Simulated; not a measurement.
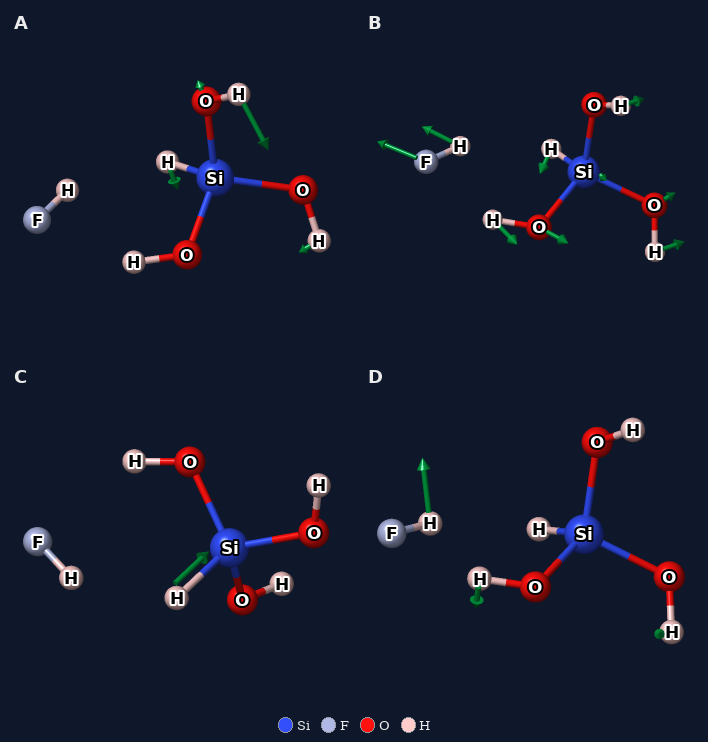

4 normal modes of one molecule or complex, as arrows. Harmonic vibrations computed with RKS PBE0-D4/def2-TZVP at a stationary point of the same level.

Question: Match the panels to the wavenumbers 125 cm⁻¹, 283 cm⁻¹, 784 cm⁻¹, 2175 cm⁻¹.

Answer: A: 784 cm⁻¹
B: 125 cm⁻¹
C: 2175 cm⁻¹, Si–H stretching
D: 283 cm⁻¹

Cost: the PBE0-D4/def2-TZVP vibrational analysis behind this (10 atoms in its input) took 86 s of wall time on 4 threads of Arm Neoverse V2. The host was shared with other jobs. The program was a development build.
